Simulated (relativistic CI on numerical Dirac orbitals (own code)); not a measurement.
## V²⁺: relativistic CI calculation

System: V²⁺.
Method: Dirac-Coulomb-Breit CI, KLI orbitals optimised for each configuration, model QED (radiative potential, 1s self-energy scaled to tabulated hydrogen-like ionisation energies), valence Slater integrals scaled by 0.8, one configuration in a parametric crystal field (relativistic CI on numerical Dirac orbitals, in-house).

The input:
```
atom V  Z=23  charge=2  electrons=21
nucleus A=51  rms_radius_fm=3.6002
hamiltonian dirac-coulomb  breit=on  qed=on  c_scale=1
orbitals kli  potential=per-configuration
slater_scale 0.8
correlation none
mixing on
configurations
  [Ar] 3d3
end
crystal_field D3d 10Dq=10600 Dsigma=-110 Dtau=-230
```

Hardware: 1 CPU thread, shared host.

The program writes its results to a structured record and prints no log; tables and figures of this report are taken from that record.

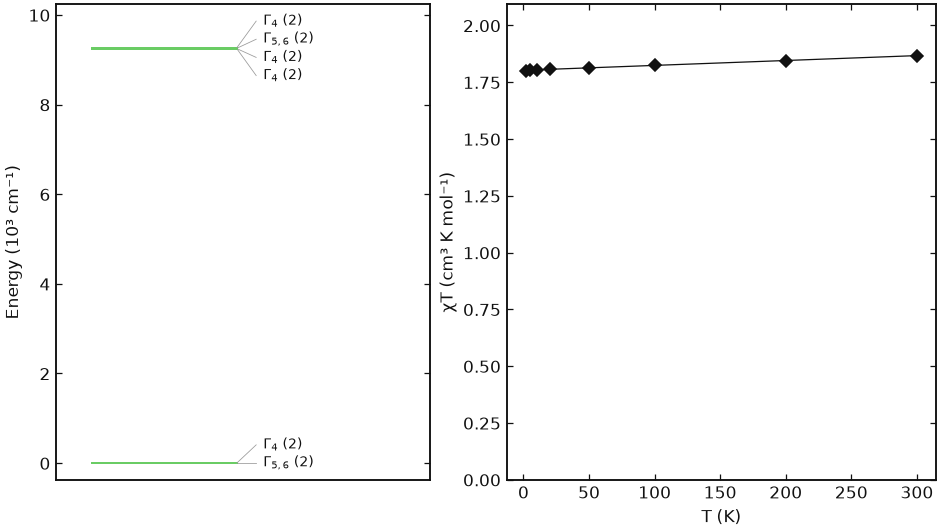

Figure 1. V²⁺ (3d³) in a field of D3d symmetry with 10Dq = 10,600, Dσ = −110, Dτ = −230 cm⁻¹. Labels give the double-group representation and, in brackets, the degeneracy; the lowest 6 of 60 levels are drawn. One open-shell configuration in a parametric field without covalency; powder susceptibility by Van Vleck's formula. The ground level is Γ₅,₆, a Kramers doublet, with total spin S = 1.50 (from expectation values); its principal g values, for an effective spin of 1/2, are 0.00, 0.00 and 5.88. The next level lies at 0.22 cm⁻¹ (Γ₄). The field lowers the ground state by 11,400 cm⁻¹ against the free ion. χT is 1.80 cm³ K mol⁻¹ at 2 K, 1.81 at 50 K and 1.87 at 300 K, an effective moment of 3.86 μB at room temperature.

Key numbers:

| quantity | value |
| --- | --- |
| outcome | converged |
| levels computed | 60 |

Remarks:

To bear in mind: the configuration is the one typed, which at low charge need not be the free ion's ground configuration.
